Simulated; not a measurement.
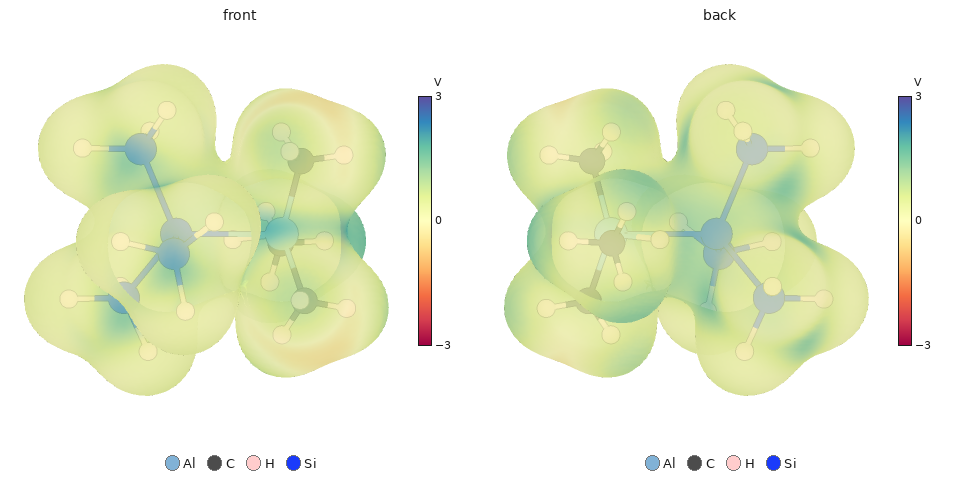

Figure. C3H19AlSi4. The molecular electrostatic potential painted on the density surface at 0.004 e/bohr³, seen from the front and from behind; the colour scale runs from red (negative) to blue (positive).

A transition-state structure; geometry: PBE0-D4/def2-TZVP.

These are results of RKS PBE0-D4/def2-TZVPP, not measurements.

```xyz
27

Al   -1.0765   -0.3092   -1.0262
C     0.2440    0.3514   -2.5480
C    -2.4868    1.0190   -0.7831
C    -1.1984   -2.2574   -1.0409
H     0.5058    0.3050   -1.0379
Si    0.7838    0.2011    0.7954
Si    1.9495    2.2157    0.9395
Si   -0.7960    0.2219    2.5181
Si    2.2236   -1.6022    1.1274
H    -0.5027    0.0805   -3.3101
H     0.4308    1.4211   -2.6470
H     1.1504   -0.2087   -2.7814
H    -2.0795    2.0261   -0.6593
H    -3.1109    0.8047    0.0885
H    -3.1474    1.0376   -1.6568
H    -1.8609   -2.5946   -1.8454
H    -1.6039   -2.6466   -0.1032
H    -0.2242   -2.7272   -1.2006
H     1.0240    3.3524    0.6774
H     2.5568    2.4030    2.2852
H     3.0389    2.2611   -0.0752
H    -1.7656   -0.8958    2.3481
H    -1.5505    1.5038    2.5049
H    -0.1423    0.0713    3.8481
H     3.0968   -1.3920    2.3147
H     3.0977   -1.7891   -0.0644
H     1.4431   -2.8527    1.3321
```

### Where is the surface potential most negative and most positive?

The most negative region (about −0.3 V) lies over C3 and C4, the most positive (about +2.6 V) over Al1.

Timing: the PBE0-D4/def2-TZVPP run behind this (27 atoms in its input) took 3.4 s on one NVIDIA H100 GPU, with 4 threads of AMD EPYC 7R13. Command: `dft run in.yaml --threads 4 --pin off --events-out ev --progress --plain --max-ram 46080MiB --backend cuda --devices 0, --max-vram 37GiB`. The host and GPU were shared, and the program was a development build.
